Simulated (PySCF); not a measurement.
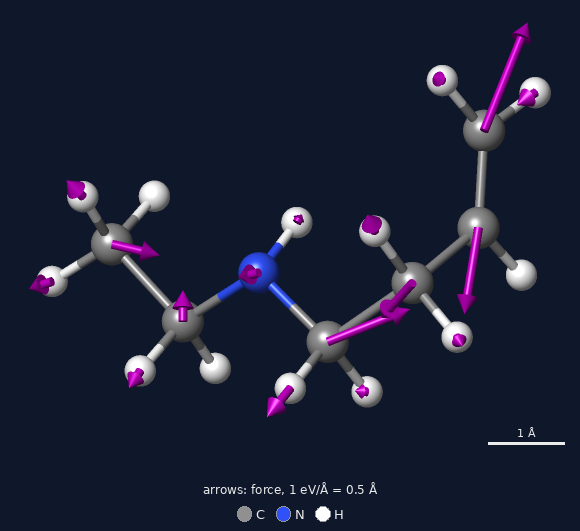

Starting geometry of C$_{6}$H$_{13}$N with the computed forces as purple arrows. Style: ball-and-stick. Shown at a tilt.

The start comes from GFN2-xTB. Its atoms were then displaced at random by about 0.01 Å.

Theory: PBE0-D3(BJ)/def2-SVP geometry optimisation, gas phase (PySCF 2.14.0, density-fitted response routines). 

Q: What follows when this structure is relaxed?

A: It isn't relaxed: the largest force vector, on a C atom, is 3.32 eV/Å. The final displacements have little in common with the starting forces (cosine between the two patterns 0.29). The largest move after the best rigid fit is that of an H atom, 0.11 Å. Largest moves by element: H 0.11 Å, C 0.05 Å, N 0.01 Å. Among the contacts that change: C–C 1.580 → 1.526 Å, C–C 1.296 → 1.335 Å, C–H 1.072 → 1.105 Å, C–H 1.117 → 1.093 Å. Among the angles between lasting bonds that change: H–C–H 110.8° → 107.5°, H–C–H 108.4° → 105.8°, C–C–H 123.9° → 121.3°. The energy falls by 19.2 kJ/mol in 6 geometry steps.

Run time: the PBE0-D3(BJ)/def2-SVP geometry optimisation behind this (20 atoms in its input) took 1.8 min (wall time) on one thread of Intel Xeon Platinum 8488C, with a peak memory of 0.66 GiB. The host was shared, so the time is rough.
